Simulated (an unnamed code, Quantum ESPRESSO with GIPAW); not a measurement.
# Al4B8Li6O21: 17O MQMAS, from peak positions to sites

The model is an aluminoborate glass of 39 atoms, Al4B8Li6O21, relaxed by DFT; shifts by GIPAW (PBE, against liquid water), field gradients by PAW. The triple-quantum MAS spectrum is simulated at 16.4 T (94.7 MHz, spin 5/2), sheared, with both axes in ppm so that δ_F1 = δ_iso − (10/17) δ_QIS and the centre of gravity δ_F2 = δ_iso + δ_QIS.

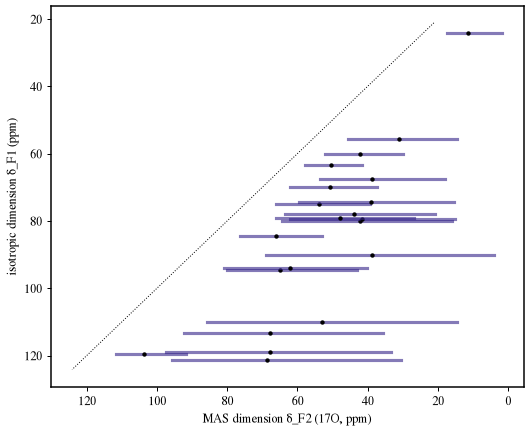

Each bar is the ridge of one atom, or of like atoms, drawn over its width; the dot is its centre of gravity, and the dotted line is δ_F1 = δ_F2.

| ridge | atoms | δ_F1 (ppm) | δ_F2 (ppm) |
| --- | --- | --- | --- |
| 1 | 1 | 121.19 | 68.67 |
| 2 | 1 | 119.69 | 103.64 |
| 3 | 1 | 119.08 | 67.79 |
| 4 | 1 | 113.30 | 67.83 |
| 5 | 1 | 109.98 | 53.07 |
| 6 | 1 | 94.60 | 64.86 |
| 7 | 1 | 94.04 | 62.14 |
| 8 | 1 | 90.20 | 38.68 |
| 9 | 1 | 84.60 | 66.00 |
| 10 | 1 | 80.09 | 42.04 |
| 11 | 1 | 79.28 | 41.53 |
| 12 | 1 | 79.10 | 47.86 |
| 13 | 1 | 78.00 | 44.01 |
| 14 | 1 | 74.86 | 53.75 |
| 15 | 1 | 74.40 | 39.05 |
| 16 | 1 | 69.92 | 50.60 |
| 17 | 1 | 67.41 | 38.75 |
| 18 | 1 | 63.33 | 50.34 |
| 19 | 1 | 60.08 | 42.30 |
| 20 | 1 | 55.61 | 31.10 |
| 21 | 1 | 24.13 | 11.29 |

**Question.** Find δ_iso and P_Q for each ridge.

δ_iso = (17 δ_F1 + 10 δ_F2) / 27 and δ_QIS = (17/27)(δ_F2 − δ_F1) = −6000 (P_Q/ν0)² ppm, with P_Q = |C_Q| (1 + η²/3)^½.

| ridge | δ_iso (ppm) | P_Q (MHz) | surroundings in the model | mean bond (Å) | bridge angle (°) |
| --- | --- | --- | --- | --- | --- |
| 1 | 101.7 | 7.03 | bridging B-O-B | 1.372 | 150 |
| 2 | 113.7 | 3.89 | non-bridging B-O | 1.321 | - |
| 3 | 100.1 | 6.95 | bridging B-O-B | 1.377 | 140 |
| 4 | 96.5 | 6.54 | bridging B-O-B | 1.406 | 132 |
| 5 | 88.9 | 7.32 | bridging B-O-B | 1.424 | 137 |
| 6 | 83.6 | 5.29 | bridging Al-O-B | 1.588 | 140 |
| 7 | 82.2 | 5.48 | bridging Al-O-B | 1.541 | 152 |
| 8 | 71.1 | 6.96 | bridging B-O-B | 1.445 | 126 |
| 9 | 77.7 | 4.18 | non-bridging B-O | 1.357 | - |
| 10 | 66.0 | 5.98 | bridging Al-O-B | 1.593 | 128 |
| 11 | 65.3 | 5.96 | bridging Al-O-B | 1.580 | 118 |
| 12 | 67.5 | 5.42 | bridging Al-O-B | 1.632 | 142 |
| 13 | 65.4 | 5.66 | bridging Al-O-B | 1.573 | 121 |
| 14 | 67.0 | 4.46 | O on 3 (AlAlB) | 1.755 | - |
| 15 | 61.3 | 5.77 | bridging Al-O-B | 1.576 | 119 |
| 16 | 62.8 | 4.26 | bridging Al-O-B | 1.588 | 118 |
| 17 | 56.8 | 5.19 | bridging Al-O-B | 1.558 | 159 |
| 18 | 58.5 | 3.50 | bridging Al-O-B | 1.660 | 95 |
| 19 | 53.5 | 4.09 | bridging Al-O-B | 1.637 | 119 |
| 20 | 46.5 | 4.80 | bridging Al-O-B | 1.605 | 120 |
| 21 | 19.4 | 3.48 | O on 3 (AlAlAl) | 1.801 | - |

The last columns come from the model and can't be read from the spectrum alone. By surroundings the 17O shifts are non-bridging B-O: 77.7 to 113.7; bridging B-O-B: 71.1 to 101.7; O on 3 (AlAlB): 67.0; bridging Al-O-B: 46.5 to 83.6; O on 3 (AlAlAl): 19.4 ppm. A cell this small, quenched at 100 K/ps, samples local units but gives no reliable shares of them. In tests on four oxide crystals this set-up gave field gradients 4 to 9 % above those of a second PAW code at oxygen, and 6 % below at Al in corundum. The k mesh (2×2×2, shifted) is coarse and was not converged for this cell. The reference line of 17O has a scatter of 5.0 ppm.

Wall times in the study that this comes from, which may hold more runs than are used here (PBE, Li6Al4B8O21, 39 atoms, k-mesh 2×2×2), on shared hosts:

| program | run | cutoff | hardware | wall time |
| --- | --- | --- | --- | --- |
| unnamed code | SCF and fields at the nuclei | 420 eV | 4 threads of Arm Neoverse V1 | 17 s |

Each time is that of one step. Some steps read the files of earlier runs, which need not all be listed here.

[Hosts, paths, dates, database ids (printed as entryN), source tags and the programs' standing remarks are cut or masked in the printed files.]

[Where a shifted k mesh is named, it is that of the shielding runs; field gradients and relaxations by the unnamed code can have run on the unshifted mesh.]

[This study's Quantum ESPRESSO runs used a patched development version (8.0dev).]
